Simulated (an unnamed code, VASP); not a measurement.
## Pb (Pb(111), strained) in two plane-wave programs

One calculation is typed for both programs; each brings its own data sets. How far apart do they land? Valence electrons are named where the data sets of a main pair hold unlike numbers.

Method: plane waves, with VASP 6.6.1 beside it; band structure at PBE with D3(BJ), in the unnamed code.

### Step 1. The starting structure

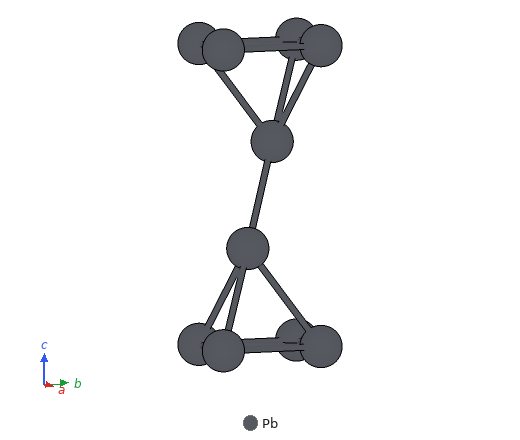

The cell as given, from the side, with the c axis up (lead dark grey). Some periodic images of atoms are drawn too.

The cell holds 4 atoms: 4 Pb. Cell: a = 3.585 Å, b = 3.585 Å, c = 26.411 Å, α = 90.0°, β = 90.0°, γ = 120.0°. Vacuum lies along c.

### Step 2. The unnamed code: band structure, PBE with D3(BJ)

The unnamed code runs on its default PAW (the set named soft_2) files.

With cell and atoms fixed, the geometry can't cause a difference; cores, projectors, grids and the points listed under the comparison can.

input.yaml reads:

```yaml
crystal:
  lattice:
    - [3.58503138, 0.0, 0.0]
    - [-1.79251569, 3.10472825, 0.0]
    - [0.0, 0.0, 26.4109222428]
  atoms:
    - { symbol: Pb, position: [0.0, 0.0, 0.3416952955] }
    - { symbol: Pb, position: [0.66666667, 0.33333333, 0.4455935717] }
    - { symbol: Pb, position: [0.33333333, 0.66666667, 0.5544064283] }
    - { symbol: Pb, position: [0.0, 0.0, 0.6583047045] }
hamiltonian:
  xc: pbe
  pseudopotentials: { kind: paw }
  dispersion: d3bj
kpoints:
  mp_grid: { grid: [12, 12, 1] }
  band_path:
    path:
      - [0.0, 0.0, 0.0]
      - [0.03846, 0.0, 0.0]
      - [0.07692, 0.0, 0.0]
      - [0.15385, 0.0, 0.0]
      - [0.19231, 0.0, 0.0]
      - [0.26923, 0.0, 0.0]
      - [0.30769, 0.0, 0.0]
      - [0.34615, 0.0, 0.0]
      - [0.42308, 0.0, 0.0]
      - [0.46154, 0.0, 0.0]
      - [0.5, 0.0, 0.0]
      - [0.48718, 0.02564, 0.0]
      - [0.47436, 0.05128, 0.0]
      - [0.44872, 0.10256, 0.0]
      - [0.4359, 0.12821, 0.0]
      - [0.41026, 0.17949, 0.0]
      - [0.39744, 0.20513, 0.0]
      - [0.37179, 0.25641, 0.0]
      - [0.35897, 0.28205, 0.0]
      - [0.34615, 0.30769, 0.0]
      - [0.33333, 0.33333, 0.0]
      - [0.30769, 0.30769, 0.0]
      - [0.25641, 0.25641, 0.0]
      - [0.23077, 0.23077, 0.0]
      - [0.20513, 0.20513, 0.0]
      - [0.15385, 0.15385, 0.0]
      - [0.12821, 0.12821, 0.0]
      - [0.07692, 0.07692, 0.0]
      - [0.05128, 0.05128, 0.0]
      - [0.0, 0.0, 0.0]
    npoints: 1
scf:
  occupations: { method: fermi_dirac, width: 0.1 }
  n_extra_bands: 8
efield:
  axis: 3
  dipole_correction: true
  ramp_width: 0.04
output:
  forces: true
  eigenvalues: true
```

On the command line:

```console
> dft run input.yaml --threads 2 --pin off --max-ram 4608MiB --backend cpu --events-out ev --progress --plain --runs-dir out
```

Numbers of over 12 decimals in the logs are rounded to 6 here.

Log:

```text
scf.n_extra_bands = 8 over 28 filled bands (N_el = 56.0): the run solves 36 bands
Engine: dft, aarch64-unknown-linux-gnu
Pseudopotentials: kind: paw
Pseudopotential: Pb, paw, valence charge 14, recommended cutoff 420 eV (normal), Pb.paw
Functional definition: PBE
  parameter kappa = 0.804
  parameter beta = 0.066725
  exchange = pbe_x(kappa = kappa, mu = beta*pi^2/3)
  correlation = pbe_c(beta = beta)
Crystal: 4 atoms, lattice volume = 293.968 Å³
Basis set: ecut = 420 eV, 5615 PW (Γ), exchange–correlation on 48×48×360 points (8 copies of the dense FFT grid, shifted against one another)
Bands: 36, of which v1, the nominal top of the filled ones, is band 28 counted from 1 (27 counted from 0)
Symmetry: 6 space group operations
k-points: 19 of 144 (time reversal used)
Non-local potential: Pb, projectors of the file, l = 0: 2, l = 1: 2, l = 2: 2, l = 3: 2
PAW form: soft (Blöchl's): semilocal exchange-correlation on the pseudo side does not see the compensation charge
PAW one-centre angular grid: Pb, 590 points (default); XC on 64 Gauss nodes
Initial density: superposition of atomic densities (neutral atoms: chi_scale 0, normalization atom), corrected by the library's trained network
Initial wavefunctions: pseudopotential atomic-orbital guess
Functional: x = pbe(κ = 0.804, μ = 0.219515), c = pbe(β = 0.066725)
SCF iter   1: F=—  HF=-47626.563061 eV  |F-HF|=—  |Δ(HF+E_count)|=         —  Δρ=1.03e-3  dr2=1.39e-2  ethr=1.77e-3  p=0.000 e·Å  D=1.34e-13 V/Å  ΔV_dip=-0.00 eV  dr2_dipole=1.21e-7  V_vac-E_F(+/−)=3.72/3.72 eV  ⟨swp⟩=10.0  Hψ=3526  notcnv=0
efield: sawtooth ramp at fractional position 0.9800 (placed from the atoms, in the widest stretch of the axis that holds none; the zero of the levels goes with the place), width 0.0400; the density the first Hamiltonian is built on has a dipole p = 0.000 e·Å; the dipole correction subtracts the counter field D = 1.34e-13 V/Å, which shifts the + side's vacuum level by -0.00 eV against the − side's; the planar-averaged density in the ramp window peaks in size at 8.6e-6 e/Å³
preconditioner: auto → LDOS  [metal: Δε(μ)=0.042 eV  Ē_g=16.258 eV  σ=0.100 eV  W_gap=0.10  n_scr=34 (ndim 8)  ℏωp=16.2 eV  f_vac=0.529  D(μ)=2.22/eV (n_scr^D=8)  β→1.0]
SCF iter   2: F=—  HF=-47626.563315 eV  |F-HF|=—  |Δ(HF+E_count)|=   2.53e-4  Δρ=5.71e-4  dr2=1.35e-3  ethr=2.48e-5  p=0.000 e·Å  D=5.73e-7 V/Å  ΔV_dip=-0.00 eV  dr2_dipole=1.63e-7  V_vac-E_F(+/−)=3.85/3.85 eV  ⟨swp⟩=2.4  Hψ=1475  notcnv=0  defer=8
SCF iter   3: F=—  HF=-47626.563390 eV  |F-HF|=—  |Δ(HF+E_count)|=   7.51e-5  Δρ=3.79e-4  dr2=9.93e-4  ethr=2.40e-6  p=-0.000 e·Å  D=-8.04e-6 V/Å  ΔV_dip=0.00 eV  dr2_dipole=7.60e-10  V_vac-E_F(+/−)=3.87/3.87 eV  ⟨swp⟩=2.0  Hψ=1248  notcnv=0  defer=8
SCF iter   4: F=—  HF=-47626.563176 eV  |F-HF|=—  |Δ(HF+E_count)|=   2.14e-4  Δρ=6.43e-5  dr2=1.89e-5  ethr=1.77e-6  p=-0.000 e·Å  D=-3.80e-6 V/Å  ΔV_dip=0.00 eV  dr2_dipole=5.28e-10  V_vac-E_F(+/−)=3.88/3.88 eV  ⟨swp⟩=2.1  Hψ=1183  notcnv=0  defer=8
SCF iter   5: F=—  HF=-47626.563207 eV  |F-HF|=—  |Δ(HF+E_count)|=   3.12e-5  Δρ=1.70e-5  dr2=1.51e-6  ethr=3.37e-8  p=-0.000 e·Å  D=-7.60e-7 V/Å  ΔV_dip=0.00 eV  dr2_dipole=1.18e-12  V_vac-E_F(+/−)=3.88/3.88 eV  ⟨swp⟩=2.0  Hψ=1229  notcnv=0  defer=8
SCF iter   6: F=-47626.563207 eV  HF=-47626.563207 eV  |F-HF|=4.08e-8  |Δ(HF+E_count)|=   3.79e-8  Δρ=3.43e-6  dr2=4.31e-8  ethr=1.79e-10  p=-0.000 e·Å  D=-8.56e-8 V/Å  ΔV_dip=0.00 eV  dr2_dipole=5.02e-12  V_vac-E_F(+/−)=3.88/3.88 eV  ⟨swp⟩=8.7  Hψ=4162  notcnv=0
SCF 1 converged in 6 iterations: F = -47626.563207 eV  dr2 = 4.31e-8
  greatest PAW one-centre occupation: 0.979 electrons in one spin orbital (limit 2), on the Pb atom at site 3 (counted from 0), in its partial waves of l = 2
NSCF: frozen V_eff on 30 k-points
efield: sawtooth ramp at fractional position 0.9800 (kept from the solve that this one continues, or follows in the run), width 0.0400; the density the first Hamiltonian is built on has a dipole p = -0.000 e·Å; the dipole correction subtracts the counter field D = -8.56e-8 V/Å, which shifts the + side's vacuum level by +0.00 eV against the − side's; the planar-averaged density in the ramp window peaks in size at 7.3e-7 e/Å³
SCF converged after 6 iterations
Free energy (F): -47626.563207 eV
Harris-Foulkes:  -47626.563207 eV  (|F-HF|=4.08e-8)
Internal energy: -47626.491067 eV  (E = F + TS)
E sigma→0 (E₀):  -47626.527137 eV
Entropy (-TS):   -0.072140 eV (-18.035 meV/atom)
Fermi energy:    2.239409 eV
Dipole field:    D = 0.000002 V/Å  (p = 0.000004 e·Å, saw-weighted, corrected)
Work function:   Φ+ = 3.8801 eV   Φ− = 3.8802 eV
Levels:          The Fermi level and band energies are counted from a zero that moves with the ramp; work functions are not
--- Per-component energies (eV) ---
  E_band       = -629.993146
  E_kinetic    = 1152.782748
  E_local      = -42694.328159  (includes V_loc(G=0)·N_el)
  E_nonlocal   = 1397.980082
  E_hartree    = 20689.747625
  E_xc         = -881.444459
  E_vxc        = -527.629050  (∫ρ·V_xc dr)
  E_paw        = -41621.802316  (= ΣΔE_a)
  E_vpaw       = -1338.277637  (= ΣTr[D̂ρ^β])
  E_aug_tail   = 0.000196  (compensation charges beyond the density's cutoff)
  E_efield     = 0.000000  (sawtooth field / dipole correction)
  E_vefield    = 0.000000  (∫n·V_field dr)
  E_ewald      = 14331.804031
  E_disp       = -1.230814  (pairwise vdW)
  E_smearing   = -0.072140  (= −TS)
  E_closure    = 0.000000  (closes the sum)
  Σ components = -47626.563207   (vs F -47626.563207, Δ=0.00e0)
--- Forces (eV/Å), atoms counted from 1 ---
  atom   1  Pb     0.00000000     0.00000000     0.01183532
  atom   2  Pb     0.00000000    -0.00000000     0.00258356
  atom   3  Pb     0.00000000     0.00000000    -0.00258341
  atom   4  Pb     0.00000000    -0.00000000    -0.01183565
  max |Σ_I F_I| component: 1.73e-7 eV/Å
--- Band table (eV; the first three rows and the last of 19) ---
  k-point 0: bands = [... 24 lower, -0.8923, 1.0547, 3.6022, 5.4111, 5.9272, 6.8609, 6.9117, 7.4424, ... 4 higher]
  k-point 1: bands = [... 24 lower, -0.7695, 1.1503, 3.6466, 5.4740, 5.9967, 6.2444, 6.6403, 6.9344, ... 4 higher]
  k-point 2: bands = [... 24 lower, -0.4116, 1.4037, 3.4867, 4.3782, 4.7262, 5.5522, 5.9292, 6.1862, ... 4 higher]
  k-point 18: bands = [... 24 lower, -0.0315, -0.0315, 0.1560, 0.9010, 0.9010, 1.3901, 2.1614, 2.1614, ... 4 higher]
```

Wall time 31 s (2 threads of Arm Neoverse N1, shared host); peak memory 0.51 GiB.

### Step 3. VASP: band structure, PBE with D3(BJ)

The same cell, functional, mesh and smearing now go to VASP, with its own data sets.

Lines of VASP's logs that name or quote its potential files are left out.

INCAR reads:

```
SYSTEM = Pb
PREC = Normal
ENCUT = 300
EDIFF = 1E-06
NELM = 120
ISMEAR = -1
SIGMA = 0.1
LREAL = .FALSE.
ALGO = Fast
GGA = PE
IVDW = 12
NBANDS = 22
LORBIT = 11
LWAVE = .FALSE.
LCHARG = .TRUE.
LASPH = .TRUE.
IDIPOL = 3
LDIPOL = .TRUE.
DIPOL = 0.5 0.5 0.5
LVHAR = .TRUE.
LVACPOTAV = .TRUE.
LELF = .TRUE.
NEDOS = 1500
```

POSCAR reads:

```
Pb
1.0
    3.5850313800      0.0000000000      0.0000000000
   -1.7925156900      3.1047282500      0.0000000000
    0.0000000000      0.0000000000     26.4109222428
Pb
4
Direct
    0.0000000000      0.0000000000      0.3416952955
    0.6666666700      0.3333333300      0.4455935717
    0.3333333300      0.6666666700      0.5544064283
    0.0000000000      0.0000000000      0.6583047045
```

KPOINTS reads:

```
Automatic mesh
0
Gamma
12 12 1
0 0 0
```

KPOINTS_OPT reads:

```
Line mode
14
Line-mode
Reciprocal
  0.00000000   0.00000000   0.00000000 GAMMA
  0.50000000   0.00000000   0.00000000 M

  0.50000000   0.00000000   0.00000000 M
  0.33333333   0.33333333   0.00000000 K

  0.33333333   0.33333333   0.00000000 K
  0.00000000   0.00000000   0.00000000 GAMMA
```

Potentials, in the order of the species: Pb (PBE family, release 64).

On the command line:

```console
> mpirun -np 2 vasp_std
```

Log:

```text
[banner, memory and clock lines left out]
running    2 mpi-ranks, on    1 nodes
 distrk:  each k-point on    2 cores,    1 groups
 distr:  one band on    1 cores,    2 groups

 POSCAR found type information on POSCAR Pb
 POSCAR found :  1 types and       4 ions
 LDA part: xc-table for (Slater+PW92), standard interpolation
 POSCAR, INCAR and KPOINTS ok, starting setup
 FFT: planning ... GRIDC
 FFT: planning ... GRID_SOFT
 FFT: planning ... GRID
 WAVECAR not read
 entering main loop
       N       E                     dE             d eps       ncg     rms          rms(c)
DAV:   1     0.595202781440E+02    0.59520E+02   -0.29823E+03   836   0.318E+02
DAV:   2    -0.763962154852E+01   -0.67160E+02   -0.62391E+02  1216   0.715E+01
DAV:   3    -0.138034500624E+02   -0.61638E+01   -0.60842E+01  1074   0.250E+01
DAV:   4    -0.140462712186E+02   -0.24282E+00   -0.24275E+00  1120   0.492E+00
DAV:   5    -0.140497032394E+02   -0.34320E-02   -0.34320E-02  1122   0.629E-01    0.872E+00
RMM:   6    -0.139849451765E+02    0.64758E-01   -0.13231E-02  1000   0.347E-01    0.515E+00
RMM:   7    -0.139784077999E+02    0.65374E-02   -0.36977E-02  1022   0.573E-01    0.935E-01
RMM:   8    -0.139556001418E+02    0.22808E-01   -0.79386E-03  1072   0.309E-01    0.273E-01
RMM:   9    -0.139550671988E+02    0.53294E-03   -0.14511E-03  1068   0.141E-01    0.130E-01
RMM:  10    -0.139545393784E+02    0.52782E-03   -0.41390E-04  1088   0.722E-02    0.328E-02
RMM:  11    -0.139545789726E+02   -0.39594E-04   -0.80841E-05  1080   0.309E-02    0.202E-02
RMM:  12    -0.139545971978E+02   -0.18225E-04   -0.95513E-05  1111   0.249E-02    0.299E-02
RMM:  13    -0.139547357558E+02   -0.13856E-03   -0.11883E-05  1098   0.120E-02    0.968E-03
RMM:  14    -0.139548221435E+02   -0.86388E-04   -0.19391E-05  1123   0.103E-02    0.754E-03
RMM:  15    -0.139548491039E+02   -0.26960E-04   -0.30330E-06  1042   0.442E-03    0.297E-03
RMM:  16    -0.139548669491E+02   -0.17845E-04   -0.27069E-06  1024   0.358E-03    0.453E-03
RMM:  17    -0.139548799749E+02   -0.13026E-04   -0.84309E-07   990   0.186E-03    0.112E-03
RMM:  18    -0.139548898405E+02   -0.98656E-05   -0.25294E-07   881   0.110E-03    0.230E-03
RMM:  19    -0.139549007531E+02   -0.10913E-04   -0.27548E-07   821   0.886E-04    0.499E-04
RMM:  20    -0.139549044526E+02   -0.36994E-05   -0.74240E-08   776   0.681E-04    0.195E-04
RMM:  21    -0.139549058421E+02   -0.13895E-05   -0.30181E-08   744   0.608E-04    0.180E-04
RMM:  22    -0.139549059991E+02   -0.15696E-06   -0.52762E-09   654   0.505E-04
|                                                                             |
|           W    W    AA    RRRRR   N    N  II  N    N   GGGG   !!!           |
|           W    W   A  A   R    R  NN   N  II  NN   N  G    G  !!!           |
|           W    W  A    A  R    R  N N  N  II  N N  N  G       !!!           |
|           W WW W  AAAAAA  RRRRR   N  N N  II  N  N N  G  GGG   !            |
|           WW  WW  A    A  R   R   N   NN  II  N   NN  G    G                |
|           W    W  A    A  R    R  N    N  II  N    N   GGGG   !!!           |
|                                                                             |
|     Did not find any points to average over, which means that no vacuum     |
|     field-free region was found. Please increase the size of  your cell     |
|     in the dimension of the dipole correction to obtain accurate            |
|     workfunction values.                                                    |
|                                                                             |

   1 F= -.15185481E+02 E0= -.15149491E+02  d E =-.719817E-01
 Start KPOINTS_OPT (optional k-point list driver)
k-point batch [1-19\42]
       N       E                     dE             ncg
DAV:   1    -0.309946384832E+03   -0.49632E+04      836
DAV:   2    -0.146614280324E+04   -0.11562E+04     1186
DAV:   3    -0.157575876583E+04   -0.10962E+03     1056
DAV:   4    -0.157987948958E+04   -0.41207E+01     1146
DAV:   5    -0.157993715704E+04   -0.57667E-01     1098
DAV:   6    -0.157993968218E+04   -0.25251E-02     1190
DAV:   7    -0.157993970173E+04   -0.19548E-04     1112
DAV:   8    -0.157993970239E+04   -0.66596E-06      904
[...]
k-point batch [39-42\42]
       N       E                     dE             ncg
DAV:   1     0.506916237456E+04   -0.23068E+03      176
DAV:   2     0.490225670947E+04   -0.16691E+03      254
DAV:   3     0.488100812560E+04   -0.21249E+02      240
DAV:   4     0.488008174088E+04   -0.92638E+00      262
DAV:   5     0.488007398932E+04   -0.77516E-02      228
DAV:   6     0.488007354177E+04   -0.44755E-03      280
DAV:   7     0.488007353795E+04   -0.38233E-05      228
DAV:   8     0.488007353786E+04   -0.94201E-07      200
```

Hardware: 2 MPI ranks of Intel Xeon Platinum 8259CL at 2.50GHz (Skylake/Cascade Lake), shared host.

(Continued in part 2 of 2.)

[Lines on the potential files, build, host, timing and source positions are cut from VASP's logs without a mark.]

[Logs are printed without paths, hosts, clocks, repeated set-up lines and the standing remarks that a program may print on its own settings, such as how far it seeks lower states.]

[Hosts, paths, dates, database ids (printed as entryN), source tags and the programs' standing remarks are cut or masked in the printed files.]
